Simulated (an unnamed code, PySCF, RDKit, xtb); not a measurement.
# GaGeH3F2: from the formula to a structure, part 2 of 2

Given the formula GaGeH3F2 and nothing else, which arrangement of the atoms is the most stable in the gas at 298.15 K, and what are its properties?

xtb, the unnamed code and PySCF; isolated molecules. The steps go on from the part before.

**12. c371a at CCSD(T)/def2-SVP**

Contents of input.yaml:

```yaml
crystal:
  periodic: [false, false, false]
  atoms:
    - {symbol: F, position_ang: [0.526719, 0.340962, 0.950005]}
    - {symbol: F, position_ang: [-1.080637, -0.901712, 2.401532]}
    - {symbol: Ga, position_ang: [0.029221, -1.549240, 0.928474]}
    - {symbol: Ge, position_ang: [-0.715220, 1.055841, 2.334494]}
    - {symbol: H, position_ang: [-1.870080, 1.246328, 1.218746]}
    - {symbol: H, position_ang: [1.215500, -2.354739, 1.552489]}
    - {symbol: H, position_ang: [-0.910141, -1.771152, -0.301670]}
basis:
  gaussian:
    orbitals: def2-SVP
correlation:
  method: ccsd_t
  frozen_orbitals: {H: 0, F: 1, Ge: 9, Ga: 9}
```

Started as:

```
dft run input.yaml --threads 1 --pin off --max-ram 2610MiB --events-out events.jsonl --progress --plain --runs-dir runs
```

Output, cut to the lines that bear on the results:

```text
Warning: RAYON_NUM_THREADS=1 ignored (pool sized by the plan → 1); use --threads N
Functional definition: HF
  name "HF"
[...]
1046 factors; integrals over basis functions are off by at most 1.2e-3 eV
[...]
mean field -114251.06071435 eV, -4198.6490391019 hartree, gradient 6.9e-6 eV, S^2 0.000000; 0 other end points of the search recorded, 0 dependent functions left out
20 core orbitals not correlated: weight in the atoms' cores, before any rotation towards them, 1.000 or more for the frozen orbitals, at most 0.000 for the correlated occupied ones
reference -114251.06071435 eV, -4198.6490391019 hartree; 22, 22 occupied and 65, 65 virtual orbitals, 1046 factors
second order -22.02720946 eV of doubles, -0.00000000 eV of singles
cycle   1  -21.41844095 eV  change    6.1e-1 eV  update   1.3e-1
[...]
cycle   9  -22.26164322 eV  change   -3.2e-5 eV  update   3.0e-5
perturbative correction -0.52499297 eV, -0.0192931358 hartree
Total energy: -114273.84735054 eV, -4199.4864325365 hartree
```

Run time: 22 s. Hardware: 1 thread of Intel Xeon at 2.70GHz, shared host.

**13. Putting it together**

Energies in kcal/mol from c048b; G adds the thermal terms to the CCSD(T)/def2-SVP + MP2/def2-TZVPP - MP2/def2-SVP energy. The columns left of the relaxed level are at the tight-binding geometries.

```csv
label,SMILES,spin,GFN2-xTB,HF/STO-3G,r2SCAN-D4/def2-SVP,B3LYP/6-31G*,HF/def2-SVP,MP2/def2-SVP,CCSD(T)/def2-SVP + MP2/def2-TZVPP - MP2/def2-SVP,G,share at equilibrium,T1
c048b,[F][Ga]([F])[GeH3],singlet,0.0,0.0,0.0,0.0,0.0,0.0,0.0,0.0,100.0 %,0.014
c812c,[F][GaH][GeH2][F],singlet,18.5,15.8,15.8,13.9,13.0,16.7,13.6,12.3,< 0.1 %,0.014
c371a,[F]1[GaH2][F][GeH]1 ‡,singlet,0.2,22.5,14.0,4.2,7.0,11.6,13.0,12.7,< 0.1 %,0.012
```

‡ marks the bonded skeleton alone, with all bonds drawn single: no Lewis structure was assigned that passes a check against the bond lengths.

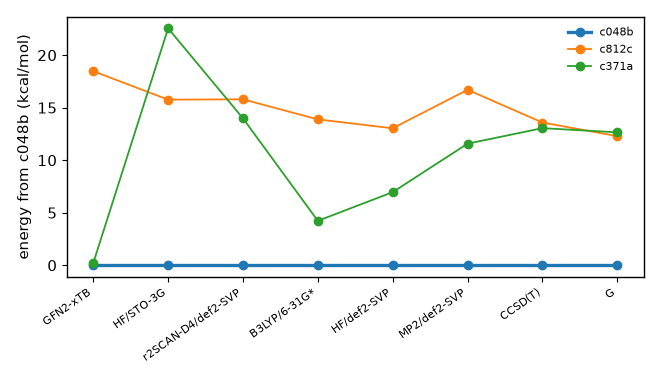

The finalists at each level, measured from c048b.

Lowest found: c048b, `[F][Ga]([F])[GeH3]`, a singlet of point group Cs. Bond lengths: F1–Ga3 1.760 Å, F2–Ga3 1.760 Å, Ga3–Ge4 2.447 Å, Ge4–H5 1.541 Å, Ge4–H6 1.543 Å, Ge4–H7 1.541 Å. Angles: F1–Ga3–F2 110.2°, F1–Ga3–Ge4 124.9°, F2–Ga3–Ge4 124.9°, Ga3–Ge4–H5 109.2°, Ga3–Ge4–H6 108.4°, Ga3–Ge4–H7 109.2°, H5–Ge4–H6 109.8°, H5–Ge4–H7 110.4°, H6–Ge4–H7 109.8°.

```xyz
7

F     2.2132    1.4173   -1.1579
F    -0.5676    1.9903   -1.6770
Ga    0.5616    0.8384   -0.9734
Ge   -0.0737   -1.2555    0.1228
H     1.0538   -2.2892   -0.0662
H    -0.2786   -0.9757    1.6262
H    -1.3869   -1.7740   -0.4952
```

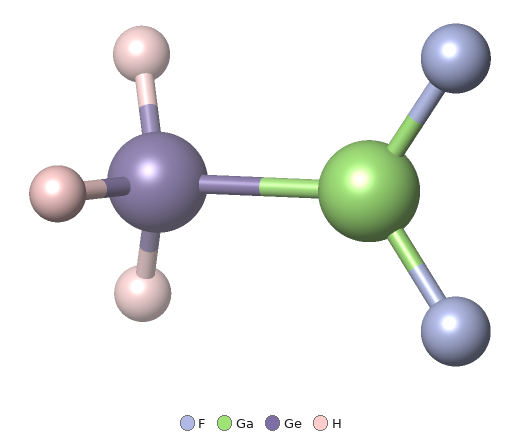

The lowest structure found, seen from a chosen angle (fluorine light blue, gallium green, germanium purple, hydrogen pink).

**14. Density, orbitals and dipole (PBE0/def2-TZVPD)**

Contents of input.yaml:

```yaml
crystal:
  periodic: [false, false, false]
  atoms:
    - {symbol: F, position_ang: [2.213176, 1.417289, -1.157890]}
    - {symbol: F, position_ang: [-0.567560, 1.990273, -1.677030]}
    - {symbol: Ga, position_ang: [0.561571, 0.838387, -0.973358]}
    - {symbol: Ge, position_ang: [-0.073663, -1.255453, 0.122764]}
    - {symbol: H, position_ang: [1.053783, -2.289169, -0.066162]}
    - {symbol: H, position_ang: [-0.278628, -0.975749, 1.626193]}
    - {symbol: H, position_ang: [-1.386886, -1.774003, -0.495154]}
basis:
  gaussian: {orbitals: def2-TZVPD}
output: {forces: true, orbitals: {seedname: orbitals}}
hamiltonian: {xc: {name: PBE0}}
```

Started as:

```
dft run input.yaml --threads 1 --pin off --max-ram 2610MiB --events-out events.jsonl --progress --plain --runs-dir runs
```

Output, cut to the lines that bear on the results:

```text
Warning: RAYON_NUM_THREADS=1 ignored (pool sized by the plan → 1); use --threads N
Functional definition: PBE0
  name "PBE0"
[...]
1397 factors; their error is unknown
[...]
mean field -114364.79904037 eV, -4202.8288454885 hartree, gradient 4.9e-5 eV, S^2 0.000000; 0 other end points of the search recorded, 0 dependent functions left out
[...]
reference -114364.79908465 eV, -4202.8288471160 hartree; 42, 42 occupied and 173, 173 virtual orbitals, 1397 factors
[...]
Atom 2 at     0.561571     0.838387    -0.973358 Å, force     0.018046     0.064185    -0.025473 eV/Å
Atom 3 at    -0.073663    -1.255453     0.122764 Å, force     0.007868     0.025990    -0.013104 eV/Å
Atom 4 at     1.053783    -2.289169    -0.066162 Å, force    -0.103439     0.115725     0.009639 eV/Å
Atom 5 at    -0.278628    -0.975749     1.626193 Å, force     0.025711    -0.007702    -0.155712 eV/Å
Atom 6 at    -1.386886    -1.774003    -0.495154 Å, force     0.131152     0.066154     0.050914 eV/Å
Dipole moment:    -0.204279    -0.677642     0.345987 e Å
```

Wall time 15 s (1 thread of Intel Xeon at 2.70GHz, shared host); peak memory 0.69 GiB.

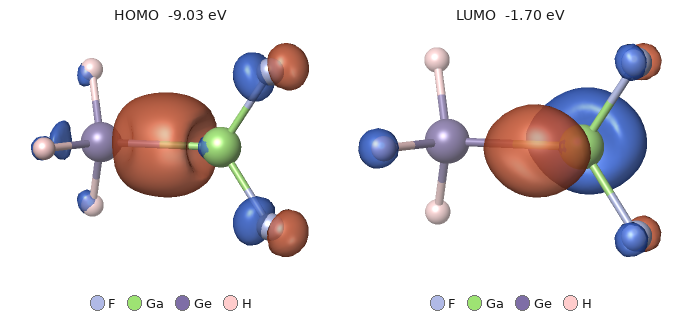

Frontier orbitals of this run, surfaces at ±0.2 Å^-3/2.

**15. Frequencies after a tight-binding relaxation (GFN2-xTB)**

Contents of start.xyz:

```xyz
7
c048b
F      2.213176     1.417289    -1.157890
F     -0.567560     1.990273    -1.677030
Ga     0.561571     0.838387    -0.973358
Ge    -0.073663    -1.255453     0.122764
H      1.053783    -2.289169    -0.066162
H     -0.278628    -0.975749     1.626193
H     -1.386886    -1.774003    -0.495154
```

Started as:

```
xtb start.xyz --gfn 2 --ohess tight
```

Output, cut to the lines that bear on the results:

```text
[...]
         ::                     SUMMARY                     ::
         :::::::::::::::::::::::::::::::::::::::::::::::::::::
         :: total energy             -14.266113037733 Eh    ::
         :: gradient norm              0.000008908348 Eh/a0 ::
         :: HOMO-LUMO gap              4.639901137843 eV    ::
         ::.................................................::
         :: SCC energy               -14.293606295665 Eh    ::
         :: -> isotropic ES            0.051499089231 Eh    ::
         :: -> anisotropic ES          0.000683473937 Eh    ::
         :: -> anisotropic XC          0.000439706677 Eh    ::
         :: -> dispersion             -0.003105853270 Eh    ::
         :: repulsion energy           0.027493257932 Eh    ::
         :: add. restraining           0.000000000000 Eh    ::
         :: total charge              -0.000000000000 e     ::
         :::::::::::::::::::::::::::::::::::::::::::::::::::::
[...]
          | TOTAL ENERGY              -14.266113037733 Eh   |
          | TOTAL ENTHALPY            -14.233163448962 Eh   |
          | TOTAL FREE ENERGY         -14.276656506960 Eh   |
          | GRADIENT NORM               0.000008873971 Eh/α |
[...]
```

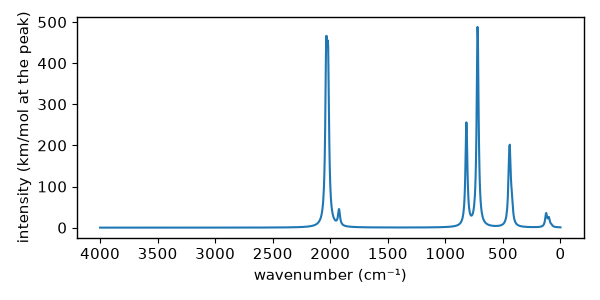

Harmonic infrared spectrum, unscaled, lines broadened by 10 cm⁻¹.

**16. Electronic excitations (TD-CAM-B3LYP/def2-SVPD)**

An in-house driver calls PySCF's response routines at TD-CAM-B3LYP/def2-SVPD; it has no typed input.

Output:

```text
coarse grid: 32848 points
cycle   1  E = -4202.8116042850  dE = -1.112e+00  |g| = 1.015e+00  |ddm| = 2.759e+00
cycle   2  E = -4202.5720284980  dE =  2.396e-01  |g| = 1.645e+00  |ddm| = 1.822e+00
cycle   3  E = -4202.9858172599  dE = -4.138e-01  |g| = 1.161e-01  |ddm| = 1.112e+00
cycle   4  E = -4202.9873510780  dE = -1.534e-03  |g| = 4.574e-02  |ddm| = 1.278e-01
cycle   5  E = -4202.9876394517  dE = -2.884e-04  |g| = 3.375e-03  |ddm| = 3.778e-02
cycle   6  E = -4202.9876453911  dE = -5.939e-06  |g| = 1.774e-03  |ddm| = 1.072e-02
final grid: 65656 points
cycle   7  E = -4202.9876334686  dE = -2.930e-07  |g| = 1.939e-03  |ddm| = 3.404e-03
cycle   8  E = -4202.9876334049  dE =  6.374e-08  |g| = 2.206e-03  |ddm| = 2.762e-03
cycle   9  E = -4202.9876338611  dE = -4.562e-07  |g| = 8.727e-05  |ddm| = 1.326e-03
cycle  10  E = -4202.9876338626  dE = -1.546e-09  |g| = 4.598e-05  |ddm| = 1.274e-04
cycle  11  E = -4202.9876338631  dE = -4.902e-10  |g| = 1.060e-05  |ddm| = 7.415e-05
converged SCF energy = -4202.9876338631

Static polarisability (au): isotropic 60.630, principal 50.792 56.155 74.944

Singlet excitations
state   eV       nm        f      main configurations
  1   6.2757    197.6   0.05802   H->L 0.95
  2   6.9386    178.7   0.50790   H->L+1 0.93
  3   7.7161    160.7   0.03053   H->L+2 0.55, H-1->L 0.30
  4   7.8171    158.6   0.00665   H-3->L 0.73, H->L+2 0.10, H-1->L 0.09
  5   7.9275    156.4   0.00788   H-1->L 0.54, H-3->L 0.19, H->L+2 0.18
  6   8.0545    153.9   0.04126   H-2->L+1 0.79, H-2->L 0.12
  7   8.1092    152.9   0.00858   H-1->L+1 0.61, H-3->L+1 0.18, H-4->L 0.08
  8   8.1619    151.9   0.02874   H-3->L+1 0.37, H-4->L 0.27, H-1->L+1 0.26

Triplet excitations (Tamm-Dancoff, eV): 5.3100 5.6710 6.9031
```

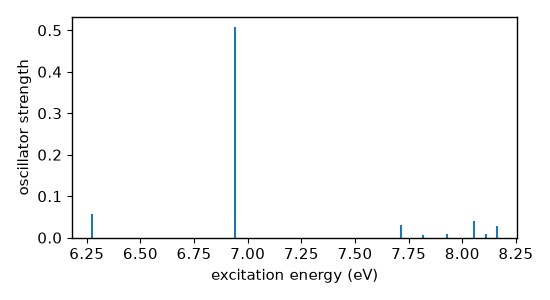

Vertical excitations as sticks.

The roots found:

```csv
excited state,energy (eV),strength
1,6.276,0.0580
2,6.939,0.5079
3,7.716,0.0305
4,7.817,0.0066
5,7.928,0.0079
6,8.055,0.0413
7,8.109,0.0086
8,8.162,0.0287
```

**17. NMR shieldings (GIAO PBE0/pcSseg-1)**

An in-house driver calls PySCF's response routines at GIAO PBE0/pcSseg-1; it has no typed input.

Output:

```text
coarse grid: 32848 points
cycle   1  E = -4202.0681733629  dE = -1.143e+00  |g| = 1.525e+00  |ddm| = 2.715e+00
cycle   2  E = -4201.4515184216  dE =  6.167e-01  |g| = 2.471e+00  |ddm| = 2.134e+00
cycle   3  E = -4202.2778188336  dE = -8.263e-01  |g| = 3.957e-01  |ddm| = 1.651e+00
cycle   4  E = -4202.2993292892  dE = -2.151e-02  |g| = 9.395e-02  |ddm| = 2.463e-01
cycle   5  E = -4202.3000945085  dE = -7.652e-04  |g| = 1.173e-02  |ddm| = 5.157e-02
cycle   6  E = -4202.3001135904  dE = -1.908e-05  |g| = 3.850e-03  |ddm| = 1.099e-02
cycle   7  E = -4202.3001150471  dE = -1.457e-06  |g| = 9.364e-04  |ddm| = 2.259e-03
final grid: 65656 points
cycle   8  E = -4202.3001002459  dE = -3.192e-08  |g| = 1.276e-03  |ddm| = 1.677e-03
cycle   9  E = -4202.3001001582  dE =  8.771e-08  |g| = 1.669e-03  |ddm| = 1.752e-03
cycle  10  E = -4202.3001004039  dE = -2.457e-07  |g| = 1.014e-04  |ddm| = 9.093e-04
cycle  11  E = -4202.3001004054  dE = -1.566e-09  |g| = 2.167e-05  |ddm| = 7.449e-05
cycle  12  E = -4202.3001004055  dE = -7.458e-11  |g| = 4.167e-06  |ddm| = 1.758e-05
converged SCF energy = -4202.3001004055

GIAO shielding tensors (ppm)
atom      isotropic    diamagn.    paramagn.     s11        s22        s33       span
  0 F      272.234     476.542    -204.308    103.412    302.534    410.755    307.343
  1 F      272.228     476.961    -204.733    103.409    302.460    410.815    307.406
  2 Ga    1534.792    2637.761   -1102.969   1311.532   1490.347   1802.497    490.965
  3 Ge    1698.505    2759.076   -1060.571   1663.693   1694.473   1737.349     73.655
  4 H       27.418      28.264      -0.847     20.948     22.302     39.002     18.054
  5 H       27.362      28.706      -1.344     21.122     22.214     38.748     17.626
  6 H       27.419      28.452      -1.033     20.945     22.304     39.009     18.065
```

Isotropic shieldings, averaged over atoms that the bond graph makes equivalent (absolute, not shifts):

```csv
atoms,shielding (ppm)
"F1, F2",272.2
Ga3,1534.8
Ge4,1698.5
"H5, H6, H7",27.40
```

**18. The cation at the same geometry (PBE0/def2-TZVPD)**

Contents of input.yaml:

```yaml
crystal:
  periodic: [false, false, false]
  atoms:
    - symbol: F
      position_ang: [2.213176, 1.417289, -1.157890]
    - symbol: F
      position_ang: [-0.567560, 1.990273, -1.677030]
    - symbol: Ga
      position_ang: [0.561571, 0.838387, -0.973358]
    - symbol: Ge
      position_ang: [-0.073663, -1.255453, 0.122764]
    - symbol: H
      position_ang: [1.053783, -2.289169, -0.066162]
    - symbol: H
      position_ang: [-0.278628, -0.975749, 1.626193]
    - symbol: H
      position_ang: [-1.386886, -1.774003, -0.495154]
basis:
  gaussian:
    orbitals: def2-TZVPD
total_charge: 1
magnetization:
  spin_polarized: true
  initial_magnetization: 1
hamiltonian:
  xc: {name: PBE0}
```

Started as:

```
dft run input.yaml --threads 1 --pin off --max-ram 2610MiB --events-out events.jsonl --progress --plain --runs-dir runs
```

Output, cut to the lines that bear on the results:

```text
Warning: RAYON_NUM_THREADS=1 ignored (pool sized by the plan → 1); use --threads N
[... 2 set-up lines as earlier in the session ...]
[...]
1397 factors; their error is unknown
[...]
mean field -114353.67691053 eV, -4202.4201147558 hartree, gradient 7.3e-5 eV, S^2 0.756338; 2 other end points of the search recorded, 0 dependent functions left out
reference -114353.67695282 eV, -4202.4201163101 hartree; 42, 41 occupied and 173, 174 virtual orbitals, 1397 factors
Total energy: -114353.67695282 eV, -4202.4201163101 hartree
```

It took 25 s on 1 thread of Intel Xeon at 2.70GHz, shared host; peak memory 0.83 GiB.

Difference from the parent: 11.12 eV.

**19. The anion at the same geometry (PBE0/def2-TZVPD)**

Contents of input.yaml:

```yaml
crystal:
  periodic: [false, false, false]
  atoms:
    - {symbol: F, position_ang: [2.213176, 1.417289, -1.157890]}
    - {symbol: F, position_ang: [-0.567560, 1.990273, -1.677030]}
    - {symbol: Ga, position_ang: [0.561571, 0.838387, -0.973358]}
    - {symbol: Ge, position_ang: [-0.073663, -1.255453, 0.122764]}
    - {symbol: H, position_ang: [1.053783, -2.289169, -0.066162]}
    - {symbol: H, position_ang: [-0.278628, -0.975749, 1.626193]}
    - {symbol: H, position_ang: [-1.386886, -1.774003, -0.495154]}
basis:
  gaussian:
    orbitals: def2-TZVPD
total_charge: -1
magnetization:
  spin_polarized: true
  initial_magnetization: 1
hamiltonian:
  xc: {name: PBE0}
scf:
  lower_state_search: "off"
```

Started as:

```
dft run input.yaml --threads 1 --pin off --max-ram 2610MiB --events-out events.jsonl --progress --plain --runs-dir runs
```

Output, cut to the lines that bear on the results:

```text
Warning: RAYON_NUM_THREADS=1 ignored (pool sized by the plan → 1); use --threads N
[... 2 set-up lines as earlier in the session ...]
[...]
1397 factors; their error is unknown
[...]
mean field -114364.86791613 eV, -4202.8313766260 hartree, gradient 3.0e-6 eV, S^2 0.755607; 0 other end points of the search recorded, 0 dependent functions left out
reference -114364.86796473 eV, -4202.8313784121 hartree; 43, 42 occupied and 172, 173 virtual orbitals, 1397 factors
Total energy: -114364.86796473 eV, -4202.8313784121 hartree
Checks for a lower state left out: stability, starts, cluster_reference, orbital_swaps, neighbouring_geometries, increment
```

It took 34 s on 1 thread of Intel Xeon at 2.70GHz, shared host; peak memory 0.87 GiB.

Parent less the species with the added electron: 0.07 eV.

**20. The triplet at the same geometry (PBE0/def2-TZVPD)**

Contents of input.yaml:

```yaml
crystal:
  periodic: [false, false, false]
  atoms:
    - symbol: F
      position_ang: [2.213176, 1.417289, -1.157890]
    - symbol: F
      position_ang: [-0.567560, 1.990273, -1.677030]
    - symbol: Ga
      position_ang: [0.561571, 0.838387, -0.973358]
    - symbol: Ge
      position_ang: [-0.073663, -1.255453, 0.122764]
    - symbol: H
      position_ang: [1.053783, -2.289169, -0.066162]
    - symbol: H
      position_ang: [-0.278628, -0.975749, 1.626193]
    - symbol: H
      position_ang: [-1.386886, -1.774003, -0.495154]
basis:
  gaussian:
    orbitals: def2-TZVPD
magnetization:
  spin_polarized: true
  initial_magnetization: 2
hamiltonian:
  xc: pbe0
```

Started as:

```
dft run input.yaml --threads 1 --pin off --max-ram 2610MiB --events-out events.jsonl --progress --plain --runs-dir runs
```

Output, cut to the lines that bear on the results:

```text
Warning: RAYON_NUM_THREADS=1 ignored (pool sized by the plan → 1); use --threads N
[... 2 set-up lines as earlier in the session ...]
[...]
1397 factors; their error is unknown
[...]
mean field -114359.61264910 eV, -4202.6382491250 hartree, gradient 2.4e-5 eV, S^2 2.004327; 2 other end points of the search recorded, 0 dependent functions left out
reference -114359.61269501 eV, -4202.6382508119 hartree; 43, 41 occupied and 172, 174 virtual orbitals, 1397 factors
Total energy: -114359.61269501 eV, -4202.6382508119 hartree
```

It took 39 s on 1 thread of Intel Xeon at 2.70GHz, shared host; peak memory 0.89 GiB.

It lies 5.19 eV above the singlet.

**21. Outcome**

The summary covers parts 1 to 2.

```
                                               quantity                                                                                value
                                 lowest structure found                                                      [F][Ga]([F])[GeH3], singlet, Cs
                                          next finalist                                [F][GaH][GeH2][F], singlet, 12.3 kcal/mol higher in G
              share at equilibrium, among the finalists                                                                              100.0 %
                                                 funnel  24 starts, 22 minima at GFN2-xTB, 15 screening runs, 1 rescued, 4 relaxed, 3 ranked
harmonic wavenumbers, lowest and highest (B3LYP/6-31G*)                                                                     8i and 2152 cm⁻¹
                    rotational constants, same geometry                                                         0.197, 0.04402, 0.03648 cm⁻¹
                        dipole moment (PBE0/def2-TZVPD)                                                                               3.78 D
                          HOMO energy (PBE0/def2-TZVPD)                                                                             -9.03 eV
                          LUMO energy (PBE0/def2-TZVPD)                                                                             -1.70 eV
                        HOMO–LUMO gap (PBE0/def2-TZVPD)                                                                              7.32 eV
             lowest excitation (TD-CAM-B3LYP/def2-SVPD)                                                                  6.28 eV (f = 0.058)
           strongest of the states computed, same level                                                                  6.94 eV (f = 0.508)
    lowest triplet excitation, same level, Tamm-Dancoff                                                                              5.31 eV
                             vertical ionisation energy                                                                             11.12 eV
                             vertical electron affinity                                                                              0.07 eV
                          vertical triplet less singlet                                                                             +5.19 eV
```

`[F][Ga]([F])[GeH3]` comes out lowest. The margin of 12.3 kcal/mol over the next finalist is beyond the usual error of the last level; it says nothing of structures that weren't ranked. GFN2-xTB, HF/STO-3G, r2SCAN-D4/def2-SVP, B3LYP/6-31G*, HF/def2-SVP and MP2/def2-SVP already put its bonding pattern lowest among the structures in one piece. 3 minima inside the window were never screened. Lowest found is not proven lowest: the search is finite, and each finalist counts with one conformer. Patterns outside the rules of the enumeration were met only by chance.
